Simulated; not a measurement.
# Run report: C₂H₈ClNSi, molecular dynamics (part 1 of 3)

C₂H₈ClNSi, computed with RKS B3LYP-D4/6-31G.

One setting was made poor on purpose. It belongs to a series of runs on one base structure; here: dynamics from the start. Figures and captions count atoms from 1; the log counts them from 0 in places.

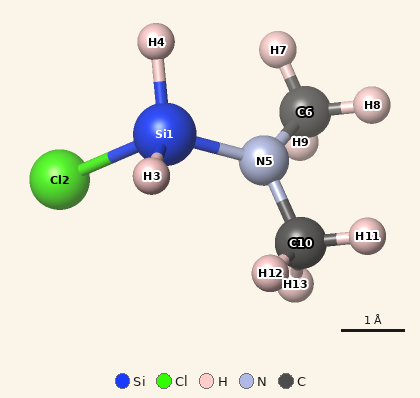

Figure 1. The input geometry (ball-and-stick view, seen at a tilt; atoms are numbered from 1 in the order of the input). Bond lengths as drawn: Cl–Si 2.23 Å, C–H 1.09 to 1.10 Å, C–N 1.47 Å, H–Si 1.49 Å and N–Si 1.75 Å.

**The input**
```yaml
crystal:
  periodic: [false, false, false]
  atoms:
    - { symbol: Si, position_ang: [-0.01814, -0.040747, 0.066238] }
    - { symbol: Cl, position_ang: [1.661016, -0.73446, 1.364429] }
    - { symbol: H, position_ang: [0.650139, 0.721866, -1.026635] }
    - { symbol: H, position_ang: [-0.890199, 0.750578, 0.98051] }
    - { symbol: "N", position_ang: [-0.965616, -1.32811, -0.642246] }
    - { symbol: C, position_ang: [-2.029438, -2.0076, 0.105967] }
    - { symbol: H, position_ang: [-2.360834, -1.387992, 0.944119] }
    - { symbol: H, position_ang: [-2.891566, -2.184462, -0.550642] }
    - { symbol: H, position_ang: [-1.696206, -2.977622, 0.504324] }
    - { symbol: C, position_ang: [-0.527605, -2.036319, -1.85047] }
    - { symbol: H, position_ang: [-1.387338, -2.213787, -2.510027] }
    - { symbol: H, position_ang: [0.204579, -1.436803, -2.398827] }
    - { symbol: H, position_ang: [-0.069892, -3.008443, -1.613539] }
basis:
  gaussian: { orbitals: "6-31G" }
hamiltonian:
  xc: b3lyp
  dispersion: d4
md:
  timestep: 2.0
  n_steps: 40
  ensemble: nvt_langevin
  temperature: 300.0
  initial_velocities: maxwell_boltzmann
  seed: 87947
  friction: 0.05
```

Launched with:
```bash
dft run input.yaml --threads 1 --pin off --max-ram 2048MiB --backend cpu --events-out ev --progress --plain --runs-dir out
```

**The program's output**
```
Engine: dft, aarch64-unknown-linux-gnu
Functional definition: B3LYP
  parameter a0 = 0.2
  parameter ax = 0.72
  parameter ac = 0.81
  exchange = (1 - a0 - ax)*slater_x + ax*b88_x + a0*exact_x
  correlation = (1 - ac)*vwn_rpa_c + ac*lyp_c
996 factors; integrals over basis functions are off by at most 1.4e-4 eV
mean field evaluation 1: about -24087.4615 eV, gradient 5.2e1 eV
mean field evaluation 2: about -24072.2177 eV, gradient 9.2e1 eV
mean field evaluation 4: about -24093.8285 eV, gradient 4.0e0 eV
mean field evaluation 8: about -24093.8581 eV, gradient 1.8e-2 eV
mean field -24093.85808188 eV, -885.4329531056 hartree, gradient 4.9e-5 eV, S^2 0.000000; 0 other end points of the search recorded, 0 dependent functions left out
the calculation of the forces begins
reference -24093.85833584 eV, -885.4329624384 hartree; 29, 29 occupied and 40, 40 virtual orbitals, 996 factors
md step     0: t =     0.00 fs  T =   276.9 K  F+E_penalty+E_count = -24094.33148686 eV  E_kin = 0.465336 eV  (23 SCF iters)
these checks for a lower state are left out or cut short: starts, cluster_reference, orbital_swaps, neighbouring_geometries, increment
996 factors; integrals over basis functions are off by at most 1.6e-4 eV
mean field evaluation 16: about -24093.7184 eV, gradient 3.4e-2 eV
mean field -24093.70337169 eV, -885.4272676109 hartree, gradient 2.4e-5 eV, S^2 0.000000; 0 other end points of the search recorded, 0 dependent functions left out
[... from here on the field's lines of each further geometry are left out, up to the last ...]
md step     1: t =     2.00 fs  T =   260.1 K  F+E_penalty+E_count = -24094.17788979 eV  E_kin = 0.437026 eV  (25 SCF iters, 5 dispersion substeps)
md step     2: t =     4.00 fs  T =   198.5 K  F+E_penalty+E_count = -24094.07174135 eV  E_kin = 0.333579 eV  (25 SCF iters, 5 dispersion substeps)
md step     3: t =     6.00 fs  T =   191.7 K  F+E_penalty+E_count = -24093.98810578 eV  E_kin = 0.322134 eV  (26 SCF iters, 5 dispersion substeps)
md step     4: t =     8.00 fs  T =   214.9 K  F+E_penalty+E_count = -24093.93487926 eV  E_kin = 0.361124 eV  (26 SCF iters, 5 dispersion substeps)
md step     5: t =    10.00 fs  T =   271.9 K  F+E_penalty+E_count = -24094.04617598 eV  E_kin = 0.456884 eV  (25 SCF iters, 5 dispersion substeps)
md step     6: t =    12.00 fs  T =   292.2 K  F+E_penalty+E_count = -24094.01953774 eV  E_kin = 0.491029 eV  (26 SCF iters, 5 dispersion substeps)
md step     7: t =    14.00 fs  T =   344.9 K  F+E_penalty+E_count = -24094.06793217 eV  E_kin = 0.579563 eV  (25 SCF iters, 5 dispersion substeps)
md step     8: t =    16.00 fs  T =   226.9 K  F+E_penalty+E_count = -24094.02293118 eV  E_kin = 0.381237 eV  (26 SCF iters, 5 dispersion substeps)
md step     9: t =    18.00 fs  T =   131.4 K  F+E_penalty+E_count = -24093.89084668 eV  E_kin = 0.220770 eV  (25 SCF iters, 5 dispersion substeps)
md step    10: t =    20.00 fs  T =   187.6 K  F+E_penalty+E_count = -24093.97141462 eV  E_kin = 0.315209 eV  (25 SCF iters, 5 dispersion substeps)
md step    11: t =    22.00 fs  T =   163.4 K  F+E_penalty+E_count = -24093.93231549 eV  E_kin = 0.274587 eV  (25 SCF iters, 5 dispersion substeps)
md step    12: t =    24.00 fs  T =   199.0 K  F+E_penalty+E_count = -24093.99812830 eV  E_kin = 0.334363 eV  (26 SCF iters, 5 dispersion substeps)
md step    13: t =    26.00 fs  T =   281.5 K  F+E_penalty+E_count = -24094.05409137 eV  E_kin = 0.472994 eV  (26 SCF iters, 5 dispersion substeps)
md step    14: t =    28.00 fs  T =   307.3 K  F+E_penalty+E_count = -24093.97668152 eV  E_kin = 0.516343 eV  (26 SCF iters, 5 dispersion substeps)
md step    15: t =    30.00 fs  T =   333.7 K  F+E_penalty+E_count = -24094.05315093 eV  E_kin = 0.560664 eV  (26 SCF iters, 5 dispersion substeps)
md step    16: t =    32.00 fs  T =   256.6 K  F+E_penalty+E_count = -24093.86262385 eV  E_kin = 0.431121 eV  (26 SCF iters, 5 dispersion substeps)
md step    17: t =    34.00 fs  T =   249.9 K  F+E_penalty+E_count = -24093.84503679 eV  E_kin = 0.419884 eV  (26 SCF iters, 5 dispersion substeps)
md step    18: t =    36.00 fs  T =   226.9 K  F+E_penalty+E_count = -24093.79384022 eV  E_kin = 0.381327 eV  (25 SCF iters, 5 dispersion substeps)
md step    19: t =    38.00 fs  T =   277.6 K  F+E_penalty+E_count = -24093.84761381 eV  E_kin = 0.466510 eV  (25 SCF iters, 5 dispersion substeps)
md step    20: t =    40.00 fs  T =   366.5 K  F+E_penalty+E_count = -24093.93462122 eV  E_kin = 0.615870 eV  (25 SCF iters, 5 dispersion substeps)
md step    21: t =    42.00 fs  T =   369.7 K  F+E_penalty+E_count = -24093.88226700 eV  E_kin = 0.621272 eV  (25 SCF iters, 5 dispersion substeps)
md step    22: t =    44.00 fs  T =   390.1 K  F+E_penalty+E_count = -24093.84259440 eV  E_kin = 0.655577 eV  (26 SCF iters, 5 dispersion substeps)
md step    23: t =    46.00 fs  T =   287.2 K  F+E_penalty+E_count = -24093.72310217 eV  E_kin = 0.482639 eV  (26 SCF iters, 5 dispersion substeps)
md step    24: t =    48.00 fs  T =   245.2 K  F+E_penalty+E_count = -24093.66057054 eV  E_kin = 0.412033 eV  (25 SCF iters, 5 dispersion substeps)
md step    25: t =    50.00 fs  T =   267.4 K  F+E_penalty+E_count = -24093.70878763 eV  E_kin = 0.449401 eV  (25 SCF iters, 5 dispersion substeps)
md step    26: t =    52.00 fs  T =   339.5 K  F+E_penalty+E_count = -24093.72837855 eV  E_kin = 0.570413 eV  (26 SCF iters, 5 dispersion substeps)
md step    27: t =    54.00 fs  T =   407.0 K  F+E_penalty+E_count = -24093.83339774 eV  E_kin = 0.683932 eV  (25 SCF iters, 5 dispersion substeps)
md step    28: t =    56.00 fs  T =   456.8 K  F+E_penalty+E_count = -24093.85215432 eV  E_kin = 0.767587 eV  (26 SCF iters, 5 dispersion substeps)
md step    29: t =    58.00 fs  T =   346.0 K  F+E_penalty+E_count = -24093.75923880 eV  E_kin = 0.581427 eV  (26 SCF iters, 5 dispersion substeps)
md step    30: t =    60.00 fs  T =   431.9 K  F+E_penalty+E_count = -24093.87005784 eV  E_kin = 0.725731 eV  (25 SCF iters, 5 dispersion substeps)
md step    31: t =    62.00 fs  T =   343.8 K  F+E_penalty+E_count = -24093.76399956 eV  E_kin = 0.577664 eV  (25 SCF iters, 5 dispersion substeps)
md step    32: t =    64.00 fs  T =   403.0 K  F+E_penalty+E_count = -24093.83831128 eV  E_kin = 0.677114 eV  (25 SCF iters, 5 dispersion substeps)
md step    33: t =    66.00 fs  T =   263.3 K  F+E_penalty+E_count = -24093.70173589 eV  E_kin = 0.442394 eV  (26 SCF iters, 5 dispersion substeps)
md step    34: t =    68.00 fs  T =   225.1 K  F+E_penalty+E_count = -24093.79181148 eV  E_kin = 0.378316 eV  (26 SCF iters, 5 dispersion substeps)
md step    35: t =    70.00 fs  T =   320.3 K  F+E_penalty+E_count = -24093.83202918 eV  E_kin = 0.538179 eV  (26 SCF iters, 5 dispersion substeps)
md step    36: t =    72.00 fs  T =   361.0 K  F+E_penalty+E_count = -24093.81824659 eV  E_kin = 0.606619 eV  (26 SCF iters, 5 dispersion substeps)
md step    37: t =    74.00 fs  T =   400.0 K  F+E_penalty+E_count = -24093.84252184 eV  E_kin = 0.672172 eV  (26 SCF iters, 5 dispersion substeps)
md step    38: t =    76.00 fs  T =   266.4 K  F+E_penalty+E_count = -24093.67650622 eV  E_kin = 0.447583 eV  (25 SCF iters, 5 dispersion substeps)
md step    39: t =    78.00 fs  T =   321.7 K  F+E_penalty+E_count = -24093.73605301 eV  E_kin = 0.540606 eV  (25 SCF iters, 5 dispersion substeps)
the calculation of the forces begins
reference -24093.27137653 eV, -885.4113920814 hartree; 29, 29 occupied and 40, 40 virtual orbitals, 996 factors
996 factors; integrals over basis functions are off by at most 1.7e-4 eV
mean field -24093.27112536 eV, -885.4113828511 hartree, gradient 6.6e-6 eV, S^2 0.000000; 1 other end points of the search recorded, 0 dependent functions left out
the calculation of the forces begins
reference -24093.27137653 eV, -885.4113920814 hartree; 29, 29 occupied and 40, 40 virtual orbitals, 996 factors
md step    40: t =    80.00 fs  T =   323.2 K  F+E_penalty+E_count = -24093.74507302 eV  E_kin = 0.543042 eV  (25 SCF iters, 5 dispersion substeps)
```

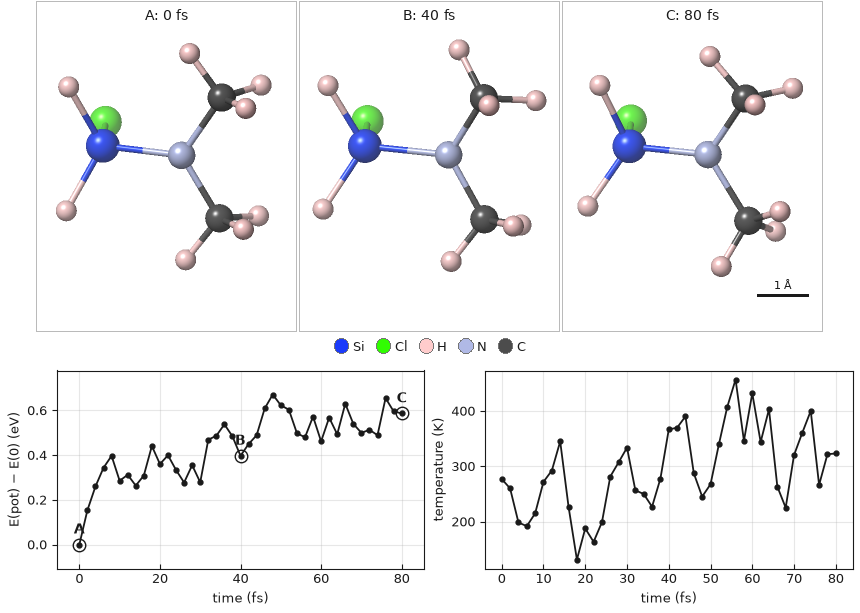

Figure 2. Frames of the molecular dynamics (ball-and-stick, seen at a tilt) above the curves, on which the letters mark them. The trajectory kept here has 41 frames over 80 fs. The temperature starts at 277 K, ranges from 131 to 457 K and averages 340 K over the second half. The potential energy ends 0.586 eV above its first value. After an unweighted best fit of the last frame on the first, the root-mean-square displacement is 0.25 Å, and H12 has moved furthest (0.40 Å).

```
Total energy: -24093.74532419 eV, -885.4288093367 hartree
Atom 0 at    -0.072386    -0.138335     0.205029 Å, force    -0.120626     0.048493     0.528110 eV/Å
Atom 1 at     1.557573    -0.872955     1.451765 Å, force     0.628390    -0.299440     0.406232 eV/Å
Atom 2 at     0.633403     0.692439    -0.760359 Å, force     0.087649     0.292029    -0.672744 eV/Å
Atom 3 at    -0.917264     0.573927     1.190018 Å, force    -0.148735     0.254600     0.073192 eV/Å
Atom 4 at    -1.057630    -1.389206    -0.457295 Å, force     1.744643    -0.734548    -3.351763 eV/Å
Atom 5 at    -2.113453    -1.989066     0.276883 Å, force    -1.873039     1.598924     0.693258 eV/Å
Atom 6 at    -2.141386    -1.385090     1.206682 Å, force    -0.602813    -0.812628     0.033873 eV/Å
Atom 7 at    -3.078231    -1.802278    -0.276021 Å, force     0.441481    -0.367728     0.538900 eV/Å
Atom 8 at    -2.041318    -3.043007     0.493584 Å, force     0.372700    -0.556168     0.146656 eV/Å
Atom 9 at    -0.819846    -2.077773    -1.823627 Å, force    -1.475368    -0.146618     1.640651 eV/Å
Atom 10 at    -1.881411    -2.381349    -2.100202 Å, force     1.541646    -0.180206    -0.120641 eV/Å
Atom 11 at    -0.405628    -1.495698    -2.616867 Å, force     0.030988     1.429224    -0.347169 eV/Å
Atom 12 at    -0.083412    -2.889513    -1.759633 Å, force    -0.626917    -0.525933     0.431444 eV/Å
Dipole moment:    -0.609111    -0.010580    -0.574606 e Å
```

**Trajectory as extended XYZ (Å, eV, eV/Å), 41 frames, from step=0 to step=40**
```
13
Properties=species:S:1:pos:R:3:forces:R:3 step=0 time_fs=0.0 energy=-24094.33149 temperature=276.9
Si   -0.0181   -0.0407    0.0662    0.0048  -0.0011   0.0036
Cl    1.6610   -0.7345    1.3644    0.0130  -0.0060   0.0104
H     0.6501    0.7219   -1.0266    0.0011   0.0076  -0.0117
H    -0.8902    0.7506    0.9805   -0.0104   0.0079   0.0041
N    -0.9656   -1.3281   -0.6422   -0.0059  -0.0049  -0.0042
C    -2.0294   -2.0076    0.1060   -0.0029  -0.0023   0.0012
H    -2.3608   -1.3880    0.9441    0.0002  -0.0007  -0.0011
H    -2.8916   -2.1845   -0.5506    0.0010   0.0005   0.0009
H    -1.6962   -2.9776    0.5043   -0.0008   0.0008  -0.0004
C    -0.5276   -2.0363   -1.8505    0.0001  -0.0024  -0.0029
H    -1.3873   -2.2138   -2.5100    0.0008   0.0006   0.0004
H     0.2046   -1.4368   -2.3988   -0.0006  -0.0004   0.0004
H    -0.0699   -3.0084   -1.6135   -0.0004   0.0006  -0.0006
13
Properties=species:S:1:pos:R:3:forces:R:3 step=1 time_fs=2.0 energy=-24094.17789 temperature=260.1
Si   -0.0180   -0.0406    0.0715   -0.1940  -0.1336   0.4993
Cl    1.6609   -0.7338    1.3594    0.0841  -0.0457   0.1290
H     0.6969    0.6552   -1.0081    0.0529   0.3488  -0.2794
H    -0.9180    0.7148    1.0217    0.2321  -0.0555  -0.2966
N    -0.9503   -1.3262   -0.6387   -0.9929  -0.6426  -0.1483
C    -2.0347   -2.0079    0.1082   -0.3435   1.9156   0.1598
H    -2.3458   -1.3551    0.9671    0.1924  -0.6645  -0.5867
H    -2.9172   -2.1643   -0.5281    0.1088   0.0930  -0.0739
H    -1.7064   -2.9518    0.4674    0.3435  -1.1367   0.5789
C    -0.5436   -2.0414   -1.8578    1.7397   0.1268   0.3285
H    -1.3796   -2.2552   -2.5259   -0.2105   0.2358  -0.0436
H     0.2091   -1.3620   -2.3591   -0.6901  -1.0588   0.0584
H    -0.0574   -3.0400   -1.6039   -0.3224   1.0174  -0.3253
13
Properties=species:S:1:pos:R:3:forces:R:3 step=2 time_fs=4.0 energy=-24094.07174 temperature=198.5
Si   -0.0188   -0.0430    0.0785   -0.2921  -0.2359   0.6744
Cl    1.6594   -0.7342    1.3536    0.1715  -0.0867   0.2621
H     0.7382    0.5971   -0.9978    0.0256   0.5459  -0.3836
H    -0.9460    0.6744    1.0512    0.3938  -0.0306  -0.4686
N    -0.9385   -1.3295   -0.6341   -1.8288  -1.0736  -0.1330
C    -2.0452   -2.0021    0.1141    0.2573   1.2192   0.2627
H    -2.3101   -1.3481    0.9813   -0.0144  -0.6533  -0.4944
H    -2.9414   -2.1427   -0.5173    0.3080   0.1529   0.0588
H    -1.7130   -2.9730    0.4714    0.0153  -0.3415   0.2418
C    -0.5550   -2.0442   -1.8652    1.6199  -0.1092   0.8064
H    -1.3826   -2.2869   -2.5517    0.0172   0.4274   0.2894
H     0.1738   -1.3337   -2.3049   -0.2115  -0.8948  -0.6490
H    -0.0348   -3.0288   -1.5978   -0.4617   1.0801  -0.4670
13
Properties=species:S:1:pos:R:3:forces:R:3 step=3 time_fs=6.0 energy=-24093.98811 temperature=191.7
Si   -0.0224   -0.0470    0.0841   -0.1270  -0.5378   0.4140
Cl    1.6590   -0.7361    1.3482    0.2401  -0.1072   0.3413
H     0.7559    0.5616   -0.9977   -0.0374   0.6207  -0.3622
H    -0.9487    0.6271    1.0625    0.2528   0.1803  -0.3368
N    -0.9303   -1.3428   -0.6297   -2.2827  -0.9971   0.0845
C    -2.0591   -1.9949    0.1197    0.7680  -0.0601   0.0564
H    -2.2778   -1.3535    0.9888   -0.2663  -0.3442  -0.1654
H    -2.9736   -2.1057   -0.5207    0.7416   0.0904   0.4273
H    -1.7190   -3.0021    0.4978   -0.4932   0.7191  -0.3201
C    -0.5615   -2.0440   -1.8711    0.8601  -0.1702   1.4303
H    -1.3719   -2.2999   -2.5565   -0.2935   0.4058   0.1434
H     0.1352   -1.3458   -2.2720    0.7467   0.1238  -1.4518
H    -0.0235   -2.9760   -1.6127   -0.1092   0.0763  -0.2609
13
Properties=species:S:1:pos:R:3:forces:R:3 step=4 time_fs=8.0 energy=-24093.93488 temperature=214.9
Si   -0.0280   -0.0522    0.0910    0.3586  -0.9333  -0.4158
Cl    1.6614   -0.7399    1.3427    0.2567  -0.0995   0.3740
H     0.7618    0.5547   -1.0076   -0.2255   0.5191  -0.1078
H    -0.9465    0.5819    1.0456   -0.1341   0.5272   0.1147
N    -0.9270   -1.3605   -0.6294   -2.1728  -0.5755   0.3161
C    -2.0734   -1.9891    0.1219    1.3594  -0.6714  -0.2611
H    -2.2463   -1.3767    0.9959   -0.4894   0.2008   0.3180
H    -2.9885   -2.0600   -0.5137    0.6252  -0.0546   0.4220
H    -1.7360   -3.0029    0.5130   -0.6734   0.8197  -0.5816
C    -0.5625   -2.0432   -1.8748    0.6222   0.9506   1.2496
H    -1.3635   -2.3022   -2.5428   -0.7578   0.2462  -0.2205
H     0.1286   -1.3557   -2.2964    0.6645   0.4475  -1.3957
H    -0.0063   -2.9189   -1.6530    0.5663  -1.3768   0.1879
13
Properties=species:S:1:pos:R:3:forces:R:3 step=5 time_fs=10.0 energy=-24094.04618 temperature=271.9
Si   -0.0342   -0.0566    0.0993    0.7173  -1.1491  -1.1788
Cl    1.6643   -0.7447    1.3398    0.2084  -0.0605   0.3502
H     0.7453    0.5847   -1.0165   -0.3873   0.3161   0.1913
H    -0.9613    0.5634    1.0168   -0.4114   0.7351   0.4995
N    -0.9286   -1.3778   -0.6294   -1.6224  -0.0166   0.3823
C    -2.0855   -1.9865    0.1248    2.1398  -0.1635   0.0415
H    -2.2360   -1.3939    1.0123   -0.4606   0.4057   0.3608
H    -2.9758   -2.0274   -0.4807   -0.4228  -0.1260  -0.3027
H    -1.7702   -2.9777    0.5016   -0.4299  -0.0124  -0.3475
C    -0.5587   -2.0406   -1.8768    1.7786   1.0547   0.2687
H    -1.3812   -2.3016   -2.5276   -0.5291   0.1248  -0.1114
H     0.1476   -1.3421   -2.3851   -0.5928  -0.4287  -0.2129
H     0.0448   -2.9213   -1.6830    0.0121  -0.6795   0.0590
```

The B3LYP-D4/6-31G dynamics run behind this (13 atoms in its input) needed 2.8 min on one thread of Arm Neoverse V2, with a peak memory of 0.16 GiB. The host was shared, so the time is rough. The program was a development build.
